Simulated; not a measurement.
Cl: several calculations on one system

Part 1: Relaxation

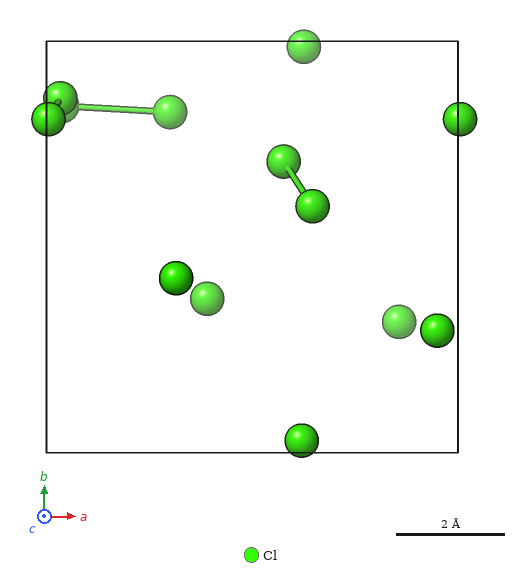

Starting structure of an amorphous cell of composition Cl. The picture is a ball-and-stick view of the cell of the calculation, seen along the c axis.

The cell holds 6 Cl2. The run prepares the start of a later molecular dynamics calculation, from a guessed geometry.

Method: DFT PBE-D3(BJ), scalar-relativistic, plane waves, PAW.

Input file:
```yaml
crystal:
  lattice:
    - [7.663094, 0.0, 0.0]
    - [0.0, 7.663094, 0.0]
    - [0.0, 0.0, 7.663094]
  atoms:
    - { symbol: Cl, position: [0.3906445, 0.3746072, 0.1946284] }
    - { symbol: Cl, position: [0.3150484, 0.4245752, -0.0522239] }
    - { symbol: Cl, position: [0.6466886, 0.5994553, 0.6760002] }
    - { symbol: Cl, position: [0.5764351, 0.7080113, 0.4470294] }
    - { symbol: Cl, position: [0.8570786, 0.3184668, 1.0311135] }
    - { symbol: Cl, position: [0.9498563, 0.2972134, 0.7859846] }
    - { symbol: Cl, position: [0.0050404, 0.811166, 0.696758] }
    - { symbol: Cl, position: [0.0338264, 0.8617456, 0.4403196] }
    - { symbol: Cl, position: [0.6255675, -0.0130789, 1.0214387] }
    - { symbol: Cl, position: [0.6203261, 0.029871, 0.7620636] }
    - { symbol: Cl, position: [0.0378815, 0.8431055, 0.0511416] }
    - { symbol: Cl, position: [0.3004206, 0.8282457, 0.0513279] }
basis:
  ecutwfc: 420.0
kpoints:
  mp_grid: { grid: [1, 1, 1] }
hamiltonian:
  xc: pbe
  dispersion: d3bj
scf:
  occupations: { method: fermi_dirac, width: 0.02 }
  lower_state_search: "off"
relax:
  f_tol: 0.3
  max_steps: 15
  adjacent_minimum: "off"
output:
  write_density: true
  write_potential: true
  elf: true
  volumetric_format: npy
```

Launched with:
```bash
dft run input.yaml --threads 1 --pin off --max-ram 3072MiB --backend cpu --events-out ev --progress --plain --runs-dir out
```

### Predict the outcome.

After 6 geometry steps the energy has fallen by 1.363 eV per cell of the calculation. The largest force component goes from 1.4 to 0.16 eV/Å. Cl9 moves most: 0.93 Å along [1 −3 1]. The lattice vectors keep their values. Near-neighbour distances that change, for instance: Cl9–Cl11 3.354 → 2.835 Å, Cl11–Cl12 2.015 → 2.166 Å, Cl7–Cl8 2.015 → 2.155 Å, Cl1–Cl2 2.015 → 2.006 Å. Cost: 18 s on 1 thread of Arm Neoverse V1, with other jobs on the host, peak memory 0.41 GiB.

Step by step:

```tsv
step	E − E(0), meV/atom	largest force component, eV/Å
0	0.00	1.3927
1	-49.00	0.6597
2	-72.60	0.5435
3	-88.16	0.3848
4	-100.17	0.2789
5	-108.88	0.2137
6	-113.61	0.1589
```

Final geometry:

```xyz
12
Lattice="7.6631 0.0000 0.0000 0.0000 7.6631 0.0000 0.0000 0.0000 7.6631" Properties=species:S:1:pos:R:3 pbc="T T T"
Cl    3.3435    2.4484    1.7132
Cl    2.7419    2.8423    7.5041
Cl    4.3489    4.4728    4.8311
Cl    3.8056    5.6749    3.3088
Cl    6.5215    2.9838    7.5811
Cl    7.3894    2.6840    5.7973
Cl    0.2507    6.5905    5.2943
Cl    0.1478    6.6340    3.1417
Cl    5.0423    6.6905    0.3882
Cl    4.8850    0.0370    6.3102
Cl    0.2135    6.6246    0.3898
Cl    2.3750    6.5979    0.5279
```

The end point in the same view:

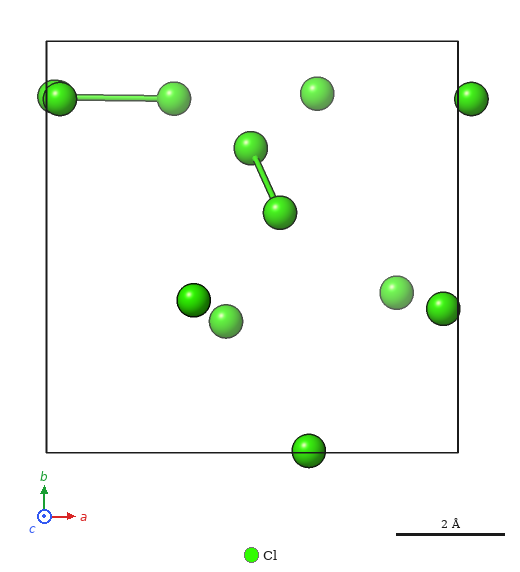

Limits of the set-up: the periodic images lie only 7.7 Å apart, so the values are limited by the cell's size.

Part 2: Dynamics

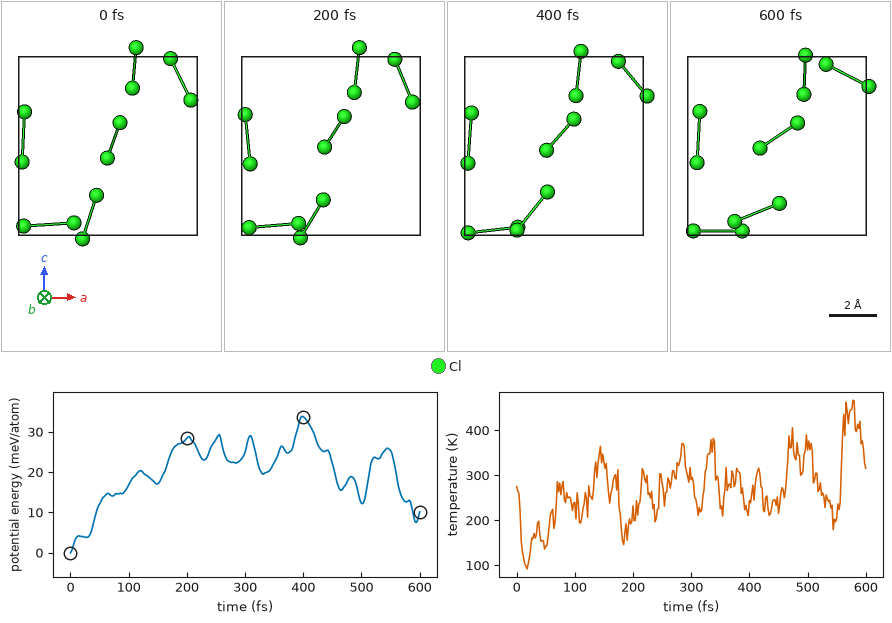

First-principles dynamics of a periodic cell with 6 Cl2 at 1.57 g/cm³, 600 fs long. Frames and the history of the run. A ball-and-stick model of the simulation cell, seen along the b axis.

These are results of DFT PBE-D3(BJ), scalar-relativistic, plane waves, PAW, not measurements. Settings: plane-wave cutoff 420 eV; k-point mesh 1 × 1 × 1; Fermi-Dirac smearing 0.02 eV; Langevin thermostat (NVT); set temperature 300 K; time step 2 fs; friction 0.02 per fs.

**What do the frames and curves show?**

The mean temperature in the second half is 298 K (standard deviation 67 K). The potential energy still changes at the end, so equilibrium isn't shown. The potential energy in the second half lies on average 21.9 meV per atom above the first frame. Root-mean-square distances from the starting positions over the second half, with the common drift of all atoms taken out: Cl 0.46 Å. The heavy atoms stay within a fraction of a molecule's size of their starting places; so short a run doesn't tell a liquid from a solid.

Limits of the set-up: the periodic images lie only 7.7 Å apart, so the values are limited by the cell's size.

Cost: 9.8 min on 1 thread of Arm Neoverse V1 (shared host), peak memory 0.43 GiB.

Part 3: Dynamics

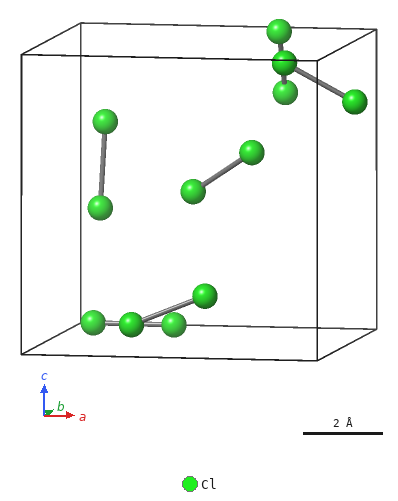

Starting frame of a dynamics run of a periodic cell with 6 Cl2 at 1.57 g/cm³. It starts from the last geometry of an earlier run, with fresh velocities. The picture is a ball-and-stick view of the simulation cell, seen slightly off an axis.

Level of theory: DFT PBE-D3(BJ), scalar-relativistic, plane waves, PAW.

The input:
```yaml
crystal:
  lattice:
    - [7.663094, 0.0, 0.0]
    - [0.0, 7.663094, 0.0]
    - [0.0, 0.0, 7.663094]
  atoms:
    - { symbol: Cl, position: [0.54396598, 0.35746877, 0.16399338] }
    - { symbol: Cl, position: [0.2934365, 0.36705981, 0.0625664] }
    - { symbol: Cl, position: [0.6456992, 0.64164312, 0.61490763] }
    - { symbol: Cl, position: [0.4352014, 0.70085474, 0.47387735] }
    - { symbol: Cl, position: [0.80552006, 0.39475695, 0.94300475] }
    - { symbol: Cl, position: [1.04518197, 0.38579333, 0.81912914] }
    - { symbol: Cl, position: [0.0978105, 0.90166387, 0.67903724] }
    - { symbol: Cl, position: [0.08253504, 0.89335251, 0.3921507] }
    - { symbol: Cl, position: [0.68998182, -0.11985606, 0.99425139] }
    - { symbol: Cl, position: [0.68062606, 0.03162365, 0.77487533] }
    - { symbol: Cl, position: [0.06157901, 0.87993479, 0.00987261] }
    - { symbol: Cl, position: [0.33562358, 0.87354329, 0.00953732] }
basis:
  ecutwfc: 420.0
kpoints:
  mp_grid: { grid: [1, 1, 1] }
hamiltonian:
  xc: pbe
  dispersion: d3bj
scf:
  occupations: { method: fermi_dirac, width: 0.02 }
  lower_state_search: "off"
md:
  timestep: 3.0
  n_steps: 400
  ensemble: nve
  temperature: 300.0
  initial_velocities: maxwell_boltzmann
  seed: 645787
```

Launched with:
```bash
dft run input.yaml --threads 1 --pin off --max-ram 3072MiB --backend cpu --events-out ev --progress --plain --runs-dir out
```

### What does the trajectory do?

Over the second half the temperature averages 402 K (spread ±107 K). The potential energy in the second half lies on average 12.1 meV per atom below the first frame. In the second half of the run the atoms are, in the root-mean-square, this far from where they began (common drift taken out): Cl 0.96 Å. The molecules turn and drift from their places.

Along the run (each row but the first and the last is the mean over the interval that it begins):

```csv
time (fs),potential energy (meV/atom),T (K)
0.0,0.0,300
198.0,-4.1,335
396.0,-6.5,355
594.0,-7.4,362
792.0,-5.5,347
990.0,-21.4,481
1188.0,-36.7,610
```

The paths of the atoms:

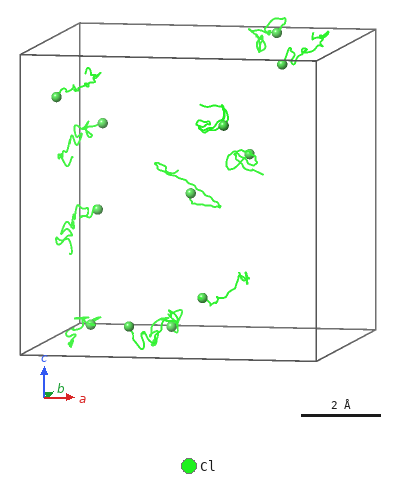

Limits of the set-up: the periodic images lie only 7.7 Å apart, so the values are limited by the cell's size.

The run took 11 min on 1 thread of Arm Neoverse V1 (shared host), peak memory 0.44 GiB.
